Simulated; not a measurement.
## Single-point calculation, with input and output: Pt2S

System: Pt2S (Fm-3m, 3 atoms in the cell).
Method: DFT PBE, scalar-relativistic, plane waves, PAW, spin-polarised.

The structure was made by swapping elements on the sites of another compound; it need not be a known phase. It belongs to a series of runs on one base structure; here: fluorite type (Fm-3m, No. 225).

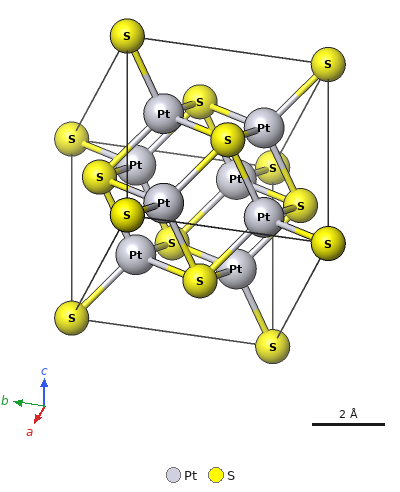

*The structure (ball-and-stick view of the cell 4 times as large as that of the calculation, set on its symmetry axes, seen at an oblique angle).*

**Summary**

```tsv
quantity	value
outcome	converged
space group (tolerance 0.01 Å)	Fm-3m (225)
electrons treated	42
free energy	−25946.8872 eV
Fermi energy	16.907 eV
gap on the k-point mesh	none (metallic)
net moment of the cell	0.00 μB
integrated absolute moment	0.00 μB
pressure	0.05 GPa
largest force (length of the vector)	under 0.001 eV/Å
hardware	1 thread of Intel Xeon @ 2.50GHz (Skylake/Cascade Lake), 16 GiB of memory available, shared host
wall time	3.9 s
peak memory	0.38 GiB
```

Warnings of the run: some starting moments were not kept. Spin–orbit coupling is left out, which matters for Pt.

**Input file**
```yaml
crystal:
  lattice:
    - [0.0, 2.931377307, 2.931377307]
    - [2.931377307, 0.0, 2.931377307]
    - [2.931377307, 2.931377307, 0.0]
  atoms:
    - { symbol: Pt, position: [0.25, 0.25, 0.25], spin: 1.0 }
    - { symbol: Pt, position: [0.75, 0.75, 0.75], spin: 1.0 }
    - { symbol: S, position: [0.0, 0.0, 0.0] }
basis:
  ecutwfc: 420
kpoints:
  mp_grid: { grid: [6, 6, 6] }
hamiltonian:
  xc: pbe
scf:
  occupations: { method: gaussian, width: 0.1 }
  lower_state_search: "off"
output:
  forces: true
  stress: true
  eigenvalues: true
  populations: true
magnetization:
  spin_polarized: true
```

Launch command:
```bash
dft run input.yaml --threads 1 --pin off --max-ram 2560MiB --backend cpu --events-out ev --progress --plain --runs-dir out
```

**Log**
```
Engine: dft, x86_64-unknown-linux-gnu
Pseudopotentials: kind: paw
Pseudopotential: Pt, paw, valence charge 18, recommended cutoff 420 eV (normal), Pt.paw
Pseudopotential: S, paw, valence charge 6, recommended cutoff 420 eV (normal), S.paw
Functional definition: PBE
  parameter kappa = 0.804
  parameter beta = 0.06672455060314922
  exchange = pbe_x(kappa = kappa, mu = beta*pi^2/3)
  correlation = pbe_c(beta = beta)
Crystal: 3 atoms, lattice volume = 50.378 Å³
Basis set: ecut = 420 eV, 941 PW (Γ), exchange–correlation on 60×60×60 points (8 copies of the dense FFT grid, shifted against one another)
Bands: 27, of which v1, the nominal top of the filled ones, is band 21 counted from 1 (20 counted from 0)
Symmetry: 48 space group operations
Space group: Fm-3m (ITA 225), of the structure as read, at distance tolerance 3.7e-5 Å
Magnetic group: BNS 225.116 (UNI 1618), of the structure as read, at distance tolerance 3.7e-5 Å
k-points: 16 of 216
Non-local potential: Pt, projectors of the file, l = 0: 3, l = 1: 2, l = 2: 2, l = 3: 1
Non-local potential: S, projectors of the file, l = 0: 2, l = 1: 2, l = 2: 2
PAW form: soft (Blöchl's): semilocal exchange-correlation on the pseudo side does not see the compensation charge
PAW one-centre angular grid: Pt, 590 points (default); XC on 64 Gauss nodes
PAW one-centre angular grid: S, 110 points (default); XC on 64 Gauss nodes
Initial density: superposition of atomic densities (chi_scale 0.1, normalization cell)
Starting moments: Σ|m| = 2 μB on 2 of 3 sites
Initial wavefunctions: pseudopotential atomic-orbital guess
Functional: x = pbe(κ = 0.804, μ = 0.2195149727645171), c = pbe(β = 0.06672455060314922)
SCF iter   1: F=—  HF=-25947.162070 eV  |F-HF|=—  |Δ(HF+E_count)|=         —  Δρ=5.49e-2 (↑5.49e-2 ↓2.44e-2)  dr2=1.73e0  dr2_m=4.95e-1  M=0.771 μB ∫|m|=0.787 μB  β_m=0.30  ethr=3.10e-3  ⟨swp⟩=5.2  Hψ=3612  notcnv=0
preconditioner: auto → Kerker (q_TF=auto, 2.647 Å⁻¹)  [metal: Δε(μ)=0.026 eV  Ē_g=9.093 eV  σ=0.100 eV  W_gap=0.14  n_scr=14 (ndim 8)  ℏωp=26.7 eV  f_vac=0.014  D(μ)=2.71/eV (n_scr^D=26)]
spin=Collinear: Kerker preconditioning applied to the charge; magnetization (m = ρ↑ − ρ↓) channel mixes plain (no charge-response kernel on spin).
SCF iter   2: F=—  HF=-25946.935492 eV  |F-HF|=—  |Δ(HF+E_count)|=   2.27e-1  Δρ=3.63e-2 (↑3.63e-2 ↓1.96e-2)  dr2=5.55e-1  dr2_m=2.72e-1  M=0.723 μB ∫|m|=0.733 μB  β_m=0.30  ethr=3.10e-3  ⟨swp⟩=2.0  Hψ=1245  notcnv=0  defer=23
SCF iter   3: F=—  HF=-25946.836887 eV  |F-HF|=—  |Δ(HF+E_count)|=   9.86e-2  Δρ=2.05e-2 (↑1.76e-2 ↓2.05e-2)  dr2=3.98e-2  dr2_m=1.54e-1  M=0.685 μB ∫|m|=0.690 μB  β_m=0.30  ethr=1.32e-3  ⟨swp⟩=2.0  Hψ=1284  notcnv=0  defer=31
SCF iter   4: F=—  HF=-25946.853244 eV  |F-HF|=—  |Δ(HF+E_count)|=   1.64e-2  Δρ=1.38e-2 (↑1.38e-2 ↓1.31e-2)  dr2=1.77e-3  dr2_m=8.31e-2  M=0.662 μB ∫|m|=0.667 μB  β_m=0.30  ethr=9.48e-5  ⟨swp⟩=2.0  Hψ=1387  notcnv=0  defer=30
SCF iter   5: F=—  HF=-25946.863456 eV  |F-HF|=—  |Δ(HF+E_count)|=   1.02e-2  Δρ=1.04e-2 (↑1.02e-2 ↓1.04e-2)  dr2=2.38e-4  dr2_m=4.88e-2  M=0.625 μB ∫|m|=0.629 μB  β_m=0.30  ethr=4.22e-6  ⟨swp⟩=1.5  Hψ=1003  notcnv=0  defer=30
SCF iter   6: F=—  HF=-25946.869745 eV  |F-HF|=—  |Δ(HF+E_count)|=   6.29e-3  Δρ=8.13e-3 (↑8.13e-3 ↓7.93e-3)  dr2=4.16e-5  dr2_m=2.98e-2  M=0.588 μB ∫|m|=0.592 μB  β_m=0.30  ethr=5.66e-7  ⟨swp⟩=2.0  Hψ=1496  notcnv=0  defer=30
SCF iter   7: F=—  HF=-25946.873786 eV  |F-HF|=—  |Δ(HF+E_count)|=   4.04e-3  Δρ=6.50e-3 (↑6.38e-3 ↓6.50e-3)  dr2=3.95e-5  dr2_m=1.91e-2  M=0.551 μB ∫|m|=0.555 μB  β_m=0.30  ethr=9.91e-8  ⟨swp⟩=2.0  Hψ=1329  notcnv=0  defer=30
Mixer restart at iter 7: flushing history
spin-set hold released at iteration 7 (site moments contracting): the magnetisation degrees of freedom join the quasi-Newton model from the next iteration; the mixer history was flushed
SCF iter   8: F=—  HF=-25946.876490 eV  |F-HF|=—  |Δ(HF+E_count)|=   2.70e-3  Δρ=5.33e-3 (↑5.21e-3 ↓5.33e-3)  dr2=3.30e-5  dr2_m=1.28e-2  M=0.515 μB ∫|m|=0.519 μB  β_m=0.50  ethr=9.40e-8  ⟨swp⟩=2.0  Hψ=1220  notcnv=0  defer=30
SCF iter   9: F=—  HF=-25946.882926 eV  |F-HF|=—  |Δ(HF+E_count)|=   6.44e-3  Δρ=2.32e-3 (↑2.25e-3 ↓2.32e-3)  dr2=5.44e-6  dr2_m=2.41e-3  M=0.356 μB ∫|m|=0.359 μB  β_m=0.82  ethr=7.85e-8  ⟨swp⟩=3.0  Hψ=1827  notcnv=0  defer=30
SCF iter  10: F=—  HF=-25946.886313 eV  |F-HF|=—  |Δ(HF+E_count)|=   3.39e-3  Δρ=9.02e-4 (↑9.02e-4 ↓8.98e-4)  dr2=7.53e-7  dr2_m=3.74e-4  M=0.160 μB ∫|m|=0.162 μB  β_m=0.91  ethr=1.30e-8  ⟨swp⟩=3.7  Hψ=2225  notcnv=0  defer=30
SCF iter  11: F=—  HF=-25946.887198 eV  |F-HF|=—  |Δ(HF+E_count)|=   8.85e-4  Δρ=1.95e-4 (↑9.81e-5 ↓1.95e-4)  dr2=9.07e-6  dr2_m=7.50e-6  M=-0.014 μB ∫|m|=0.014 μB  β_m=0.96  ethr=1.79e-9  ⟨swp⟩=4.0  Hψ=2551  notcnv=0  defer=30
SCF iter  12: F=—  HF=-25946.887201 eV  |F-HF|=—  |Δ(HF+E_count)|=   3.00e-6  Δρ=4.67e-5 (↑4.67e-5 ↓3.48e-5)  dr2=3.75e-6  dr2_m=1.10e-7  M=0.000 μB ∫|m|=0.001 μB  β_m=0.84  ethr=1.79e-9  ⟨swp⟩=2.5  Hψ=1692  notcnv=0  defer=30
SCF iter  13: F=—  HF=-25946.887200 eV  |F-HF|=—  |Δ(HF+E_count)|=   6.59e-7  Δρ=1.90e-5 (↑1.10e-5 ↓1.90e-5)  dr2=1.35e-7  dr2_m=6.75e-8  M=0.002 μB ∫|m|=0.002 μB  β_m=0.92  ethr=1.79e-9  ⟨swp⟩=2.0  Hψ=1401  notcnv=0  defer=30
iter 14 did not close the SCF: its close was put off for a magnetic moment that had not settled (scf_convergence_deferred on its scf_iter line)
SCF iter  14: F=-25946.887200 eV  HF=-25946.887200 eV  |F-HF|=1.51e-8  |Δ(HF+E_count)|=   1.34e-7  Δρ=2.29e-6 (↑2.29e-6 ↓2.25e-6)  dr2=1.40e-8  dr2_m=3.45e-10  M=-0.000 μB ∫|m|=0.000 μB  β_m=0.96  ethr=2.38e-10  ⟨swp⟩=8.8  Hψ=3326  notcnv=0
SCF iter  15: F=-25946.887200 eV  HF=-25946.887200 eV  |F-HF|=1.70e-9  |Δ(HF+E_count)|=   1.58e-8  Δρ=9.89e-7 (↑8.09e-7 ↓9.89e-7)  dr2=2.87e-9  dr2_m=3.83e-11  M=0.000 μB ∫|m|=0.000 μB  ethr=3.34e-11  ⟨swp⟩=1.5  Hψ=2237  notcnv=0
WARN: the starting moments were not kept: the SCF closed with an absolute magnetisation of 1.8e-5 μB, where they sum to 2 μB in size (2 sites). That is at most 0.1 of that sum. Measured as dr2_m measures the in/out step, that magnetisation stands 7.6e-11 eV from none, at or under the dr2_threshold of 1.0e-7 eV: it is no larger than a step whose dr2_m would equal this threshold. The system may hold no moment; this SCF shows only that its start led to no more than that. To try another start: raise the starting moments (crystal.atoms[].spin, magnetization.per_species, magnetization.initial_magnetization, or on a non-collinear deck that types none of these the spinor_matrix: blocks that start its atoms; where the total moment is fixed, keep their sum and leave initial_magnetization as it is; typed ones take the place of any that the run laid by itself, positive ones on a crystal's lanthanoids without a Hubbard term where scf.initial_density.shell_occupations: [] is typed) or, if the notice of its spin-set hold's release reads "site moments contracting" or "site moments show no strong build", lengthen the hold (scf.mixing.spin_hold: { on: { confirm: 4 } }). Each may lead to a state that holds a moment. A second SCF, from the converged charge density, with the starting moments and any scf.initial_density.shell_occupations laid on it anew, would have followed, and was not run: the deck does not ask for one (magnetization.retry_lost_moments is false, the default). To let it run, set magnetization.retry_lost_moments: true and run the deck again, where that key's refused combinations let it; where memory then withholds it, that run's warning says so.
SCF 1 converged in 15 iterations: F = -25946.887200 eV  dr2 = 2.87e-9
  greatest PAW one-centre occupation: 1.000 electrons in one spin orbital (limit 2), on the Pt atom at site 1 (counted from 0), in its partial waves of l = 0
```

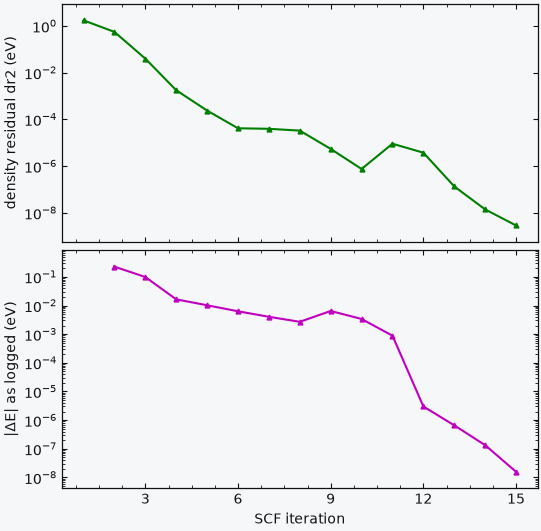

*Convergence of the self-consistent field: density residual dr2 and size of the energy change against the SCF iteration.*

The residual comes down, with one marked jump up, by a factor of about 10, at step 11.

```
SCF converged after 15 iterations
Magnetization: 0.0000 μB (21.0000 up, 21.0000 down)
Absolute magnetization: 0.0000 μB (∫|ρ↑−ρ↓|, with the PAW one-centre terms)
Spin contamination: 0.0000 ħ² per cell (⟨S²⟩ above its minimum at these occupations)
Per-site moments (μB) at R_I (Å): [(8.035431531552293e-6, 1.0471919765749265), (8.035431531609108e-6, 1.0471919765749265), (-1.3971189837936017e-7, 1.0471919765749265)]
Free energy (F): -25946.887200 eV
Harris-Foulkes:  -25946.887200 eV  (|F-HF|=1.70e-9)
Internal energy: -25946.862931 eV  (E = F + TS)
E sigma→0 (E₀):  -25946.875066 eV
Entropy (-TS):   -0.024269 eV (-8.090 meV/atom)
Fermi energy:    16.906606 eV
--- Per-component energies (eV) ---
  E_band       = -433.775648
  E_kinetic    = 1383.467232
  E_local      = -4004.667357  (includes V_loc(G=0)·N_el)
  E_nonlocal   = 431.713726
  E_hartree    = 1515.557356
  E_xc         = -619.492565
  E_vxc        = -691.665332  (∫ρ·V_xc dr)
  E_paw        = -19509.548158  (= ΣΔE_a)
  E_vpaw       = -583.736916  (= ΣTr[D̂ρ^β])
  E_aug_tail   = 0.000385  (compensation charges beyond the density's cutoff)
  E_ewald      = -5143.893551
  E_smearing   = -0.024269  (= −TS)
  E_closure    = 0.000000  (closes the sum)
  Σ components = -25946.887200   (vs F -25946.887200, Δ=0.00e0)
--- Forces (eV/Å), atoms counted from 1 ---
  atom   1  Pt    -0.00000000    -0.00000000     0.00000000
  atom   2  Pt     0.00000000     0.00000000     0.00000000
  atom   3  S     -0.00000000     0.00000000     0.00000000
  max |Σ_I F_I| component: 3.70e-17 eV/Å
--- Stress (GPa, compression-positive) ---
        0.046015       0.000000       0.000000
        0.000000       0.046015       0.000000
        0.000000       0.000000       0.046015
  P = ⅓ Tr σ = 0.0460 GPa (0.460 kbar)
--- Band table (eV; the first three rows and the last of 32) ---
  k-point 0 ↑: bands = ["-81.3951", "-81.3804", "-35.7101", "-35.7101", "-35.7101", "-35.5987", "-35.5987", "-35.5987", "1.1391", "9.5650", "9.5650", "9.5650", "11.6817", "11.6817", "14.3699", "15.2842", "15.2842", "15.2842", "16.7196", "16.7196", "18.0146", "18.0146", "18.0146", "21.0208", "21.0208", "21.0208", "25.1796"]
  k-point 1 ↑: bands = ["-81.3941", "-81.3814", "-35.7035", "-35.7029", "-35.7029", "-35.6072", "-35.6064", "-35.6064", "1.3004", "9.3637", "9.7065", "9.7065", "11.9065", "11.9065", "14.7454", "14.9730", "14.9730", "15.0988", "16.0569", "16.0569", "17.3943", "17.9822", "17.9822", "20.1330", "21.9234", "21.9234", "26.4500"]
  k-point 2 ↑: bands = ["-81.3914", "-81.3841", "-35.6848", "-35.6829", "-35.6829", "-35.6293", "-35.6272", "-35.6272", "1.6423", "9.1658", "10.0367", "10.0367", "12.5546", "12.5546", "13.9386", "14.2532", "14.2532", "14.8782", "14.8782", "15.2326", "16.5287", "18.0237", "18.0237", "20.8400", "23.1317", "23.1317", "25.8723"]
  k-point 15 ↓: bands = ["-81.3889", "-81.3865", "-35.7353", "-35.7277", "-35.6901", "-35.6217", "-35.5845", "-35.5789", "2.0253", "8.8330", "10.0409", "10.9088", "12.5176", "12.5313", "12.7999", "13.9279", "14.3469", "14.4228", "14.7391", "15.1872", "16.6131", "16.7167", "20.7573", "21.1708", "21.9203", "23.5831", "26.6042"]
--- Löwdin populations: 3 sites ---
  site symbol       q [e]    m [muB]
     0     Pt     17.7821     0.0000
     1     Pt     17.7821     0.0000
     2      S      6.0479     0.0000
  spilling = 0.009237 (of n_electrons = 42.000000)
```

**File populations.tsv**
```
# site	symbol	l	j	q_up	q_dn
# orbitals = lowdin
# n_electrons = 42.000000
# spilling = 0.009237
0	Pt	0_5S	-	0.994670	0.994670
0	Pt	0_6S	-	0.399500	0.399499
0	Pt	1_5P	-	2.998375	2.998375
0	Pt	2_5D	-	4.498489	4.498482
1	Pt	0_5S	-	0.994670	0.994670
1	Pt	0_6S	-	0.399500	0.399499
1	Pt	1_5P	-	2.998375	2.998375
1	Pt	2_5D	-	4.498489	4.498482
2	S	0_3S	-	0.937012	0.937012
2	S	1_3P	-	2.086959	2.086959
```

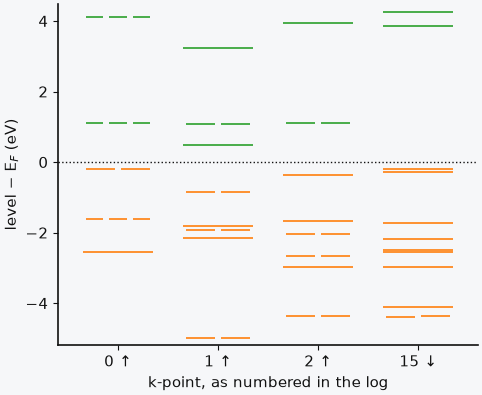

*Kohn–Sham levels near the Fermi level (dotted) at the few k-points that the log prints; levels within 0.02 eV of each other stand side by side.*

The system is metallic on the full mesh.
